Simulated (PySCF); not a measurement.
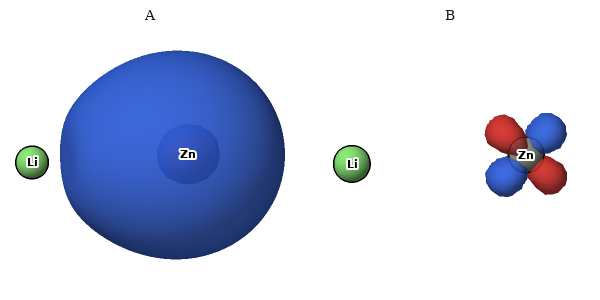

*LiZn (doublet). Two frontier β-spin orbitals, each drawn at the value that holds 80 % of its norm (red and blue are the two phases), in no order; of a degenerate pair one member is drawn.*

Level of theory: PBE0/jorge-DZP-DKH, spin-free X2C-1e, Gaussian nucleus, at a bond length of 2.756 Å in PySCF.

Label each orbital by symmetry, say whether it is occupied, and order them by energy.

Orbital B: π, occupied in this spin, −12.39 eV; almost wholly on Zn.
Orbital A: σ, occupied in this spin, −6.88 eV; mainly on Zn (80 %).
